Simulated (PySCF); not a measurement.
**SiN (doublet): density, localisation and related maps**

```csv
atom,x (Å),y (Å),z (Å)
Si,0.0000,0.0000,-0.5224
N,0.0000,0.0000,1.0436
```

Method: PySCF 2.14.0, PBE0/def2-TZVP, non-relativistic Hamiltonian with scalar-relativistic core potentials where named, at a bond length of 1.566 Å.

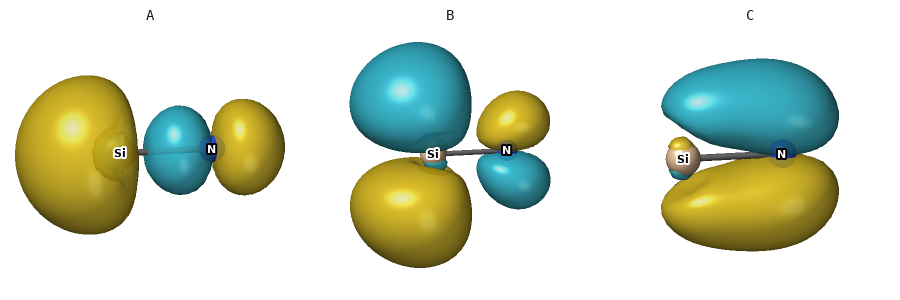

Figure 1. Three frontier α-spin orbitals, each drawn at the value that holds 80 % of its norm (yellow and cyan are the two phases), in no order; of a degenerate pair one member is drawn.

### Name the orbitals and rank them from lowest to highest energy.

Orbital A: σ, occupied in this spin, −9.08 eV; shared between the atoms (Si 65 %, N 35 %).
Orbital C: π, occupied in this spin, −8.51 eV; bonding, with no node between the atoms.
Orbital B: π, empty in this spin, −1.73 eV; mainly on Si (85 %).

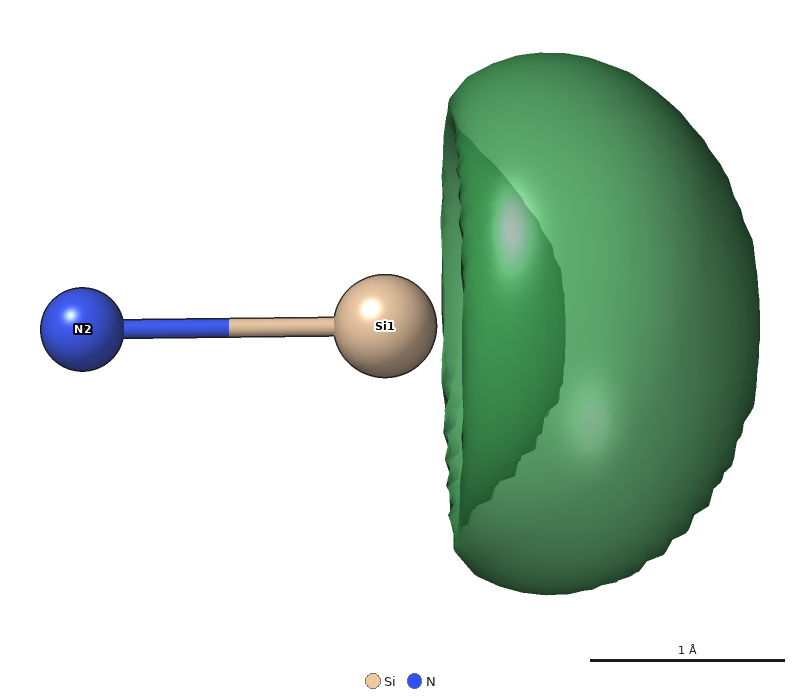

Figure 2. Isosurface of the ELF at 0.9 (green), seen from one side. Core shells and regions of very low density are left out.

### What do the ELF domains correspond to?

The surface consists of one lobe on Si, pointing away from the bonds (non-bonding electrons).


Si–N (1.57 Å): the ELF peaks at about 0.80 in the valence shell of N, 0.6 Å from its nucleus, and is about 0.45 at the midpoint.

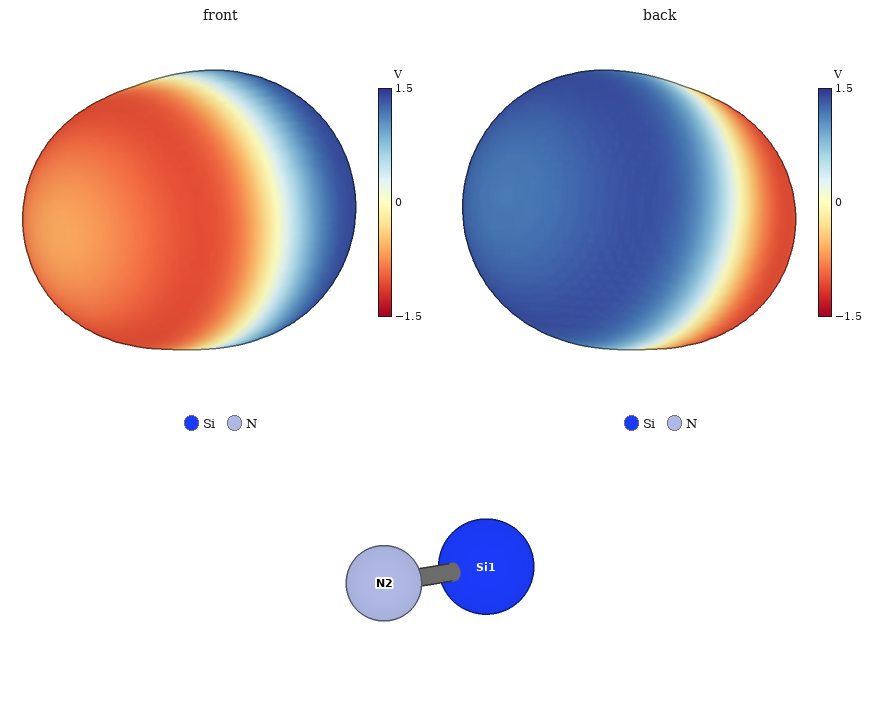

Figure 3. The electrostatic potential painted on the density surface at 0.002 e/bohr³, seen from the front and from behind; red is negative and blue positive. The bare structure is drawn below in the same view.

### Where is the surface potential most negative and most positive?

The most negative region (about −1.1 V) lies over N2, the most positive (about +1.4 V) over Si1. N2 is a likely acceptor of a hydrogen bond.
